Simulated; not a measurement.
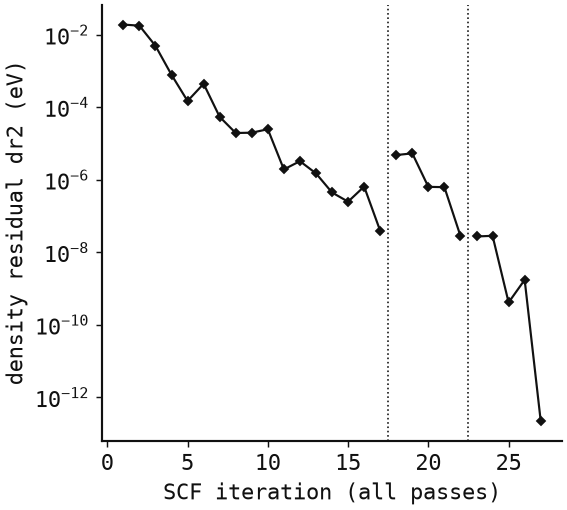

The plot shows the SCF iterations of a calculation: density residual dr2. Each stretch between dotted lines is the SCF of one geometry step of a relaxation. The starting density is a sum of atomic densities corrected by a trained network. Pass 3 re-solves the same geometry on a plane-wave basis chosen afresh for the new cell.

V₃H (4 atoms in the cell), run with an electronic-structure code.

```
crystal:
  lattice:
    - [3.5881769923, 0.0, 0.0]
    - [0.0, 3.5881769923, 0.0]
    - [0.0, 0.0, 3.5881769923]
  atoms:
    - { symbol: V, position: [0.0, 0.5, 0.5] }
    - { symbol: V, position: [0.5, 0.0, 0.5] }
    - { symbol: V, position: [0.5, 0.5, 0.0] }
    - { symbol: H, position: [0.0, 0.0, 0.0] }
basis:
  ecutwfc: 420
kpoints:
  mp_grid: { grid: [14, 14, 14] }
hamiltonian:
  xc: pbe
scf:
  occupations: { method: gaussian, width: 0.1 }
  mixing: { algorithm: broyden, beta: 0.95, ndim: 1, preconditioner: none }
  max_iter: 80
output:
  forces: true
  eigenvalues: true
  stress: true
relax:
  adjacent_minimum: "off"
  f_tol: 0.01
  max_steps: 80
  cell: { stress_tol: 0.05 }
```

Launched with:
```bash
dft run input.yaml --threads 1 --pin off --max-ram 2560MiB --backend cpu --events-out ev --progress --plain --runs-dir out
```

How did this run end?

Converged, in 27 iterations in all. There are 3 passes, of 17, 5 and 5 iterations. In pass 1, the residual falls unevenly and jumps up by a factor of two or more twice on the way down. The relaxation met its thresholds.

Is anything amiss with this input?

The input holds an odd setting (mixing far too strong). The SCF closed; whether the result suffers can't be told from this run alone.

The run behind this (4 atoms in its input) needed 30 s (wall time) on one thread of Arm Neoverse V1, with a peak memory of 0.38 GiB. The host was shared, so the time is rough. The program was a development build.
